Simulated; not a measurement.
# HfSi2N4 monolayer: dipole of the cell against applied field, fitted and tested on a withheld row

System: HfSi2N4 monolayer, 4 N, 2 Si and 1 Hf in the cell. Cell as run: a = 3.020, b = 3.020, c = 24.941 Å, angles 90.0, 90.0, 120.0°, 7 atoms. From the study “HfSi2N4 monolayer in a perpendicular field”.

Method: plane-wave DFT, PBE-D3(BJ), built-in PAW; response to a field along the normal, atoms held. The program's warnings: xc potential rough in thin density. Semilocal functionals give gaps that are too small, and excitons are not included. The field series itself is without spin-orbit coupling. The outer anions sit over the metal atoms, one of several polytypes of such layers and not the lowest for every compound.

The table, with one value held back:

| applied field (V/Å) | dipole of the cell (e·Å) |
| --- | --- |
| -0.25 | -0.0870 |
| -0.03 | -0.0104 |
| 0 | 0.0000 |
| 0.03 | 0.0104 |
| 0.15 | ? |
| 0.25 | 0.0870 |

**Question.** Choose a law, fit it, and give the withheld dipole of the cell (applied field = 0.15 V/Å).

**Law.** In a weak field the induced dipole is proportional to the field, so the points should lie on a straight line whose intercept is the permanent dipole. In symbols, p = c0 + c1 F, with dipole of the cell in e·Å.

**Fit.** Least squares on 5 rows: the means are 0 for F and 0 for the value; the sums about the means are Sxx = 0.1268 and Sxy = 0.044124. So c1 = Sxy/Sxx = 0.347981 and c0 = 0 − c1 × 0 = 0.

| applied field (V/Å) | computed | fit | computed − fit |
| --- | --- | --- | --- |
| -0.25 | -0.0870 | -0.08700 | 0.00000 |
| -0.03 | -0.0104 | -0.01044 | 0.00004 |
| 0 | 0.0000 | 0.00000 | 0.00000 |
| 0.03 | 0.0104 | 0.01044 | -0.00004 |
| 0.25 | 0.0870 | 0.08700 | 0.00000 |

The slope, 0.348 e Å²/V, is the response of the cell; times 14.40 eV Å it is a polarisability volume α of 5.01 Å³. Over the cell's area of 7.9 Å², 4πα/A = 7.97 Å, which in a slab model is d (1 − 1/ε).

**Prediction.** At applied field = 0.15 V/Å the law predicts 0.05220 e·Å. The computed value is 0.0522 e·Å, within one unit of its last digit of the prediction. The row lies between fitted rows, so this is an interpolation. The miss is of the size of the rounding of the printed values.

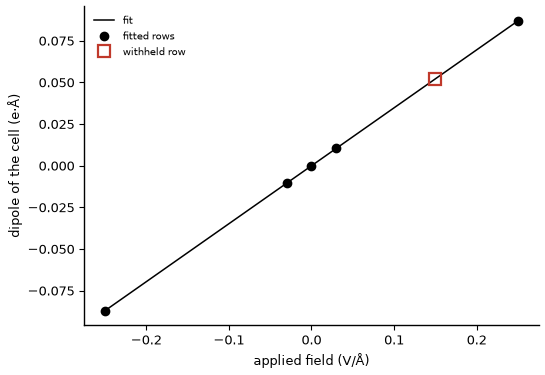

The rows, the fitted law and the withheld row.

Measured cost of this study's runs, whether or not they are used above (PBE-D3(BJ), HfSi2N4, 7 atoms, k-mesh 18×18×1, cutoff 420 eV), all on 2 threads of Arm Neoverse N1, shared host:

| run | runs | wall time |
| --- | --- | --- |
| SCF, bands and DOS | 2 | 93 s to 1.8 min each |
| SCF and bands | 4 | 60 to 64 s each |

[Hosts, paths, dates, database ids (printed as entryN), source tags and the programs' standing remarks are cut or masked in the printed files.]

[Maps of the electrostatic potential energy from the program leave out the sawtooth potential of an applied field or a dipole correction, so their vacuum need not be flat; planar profiles and work functions include it.]
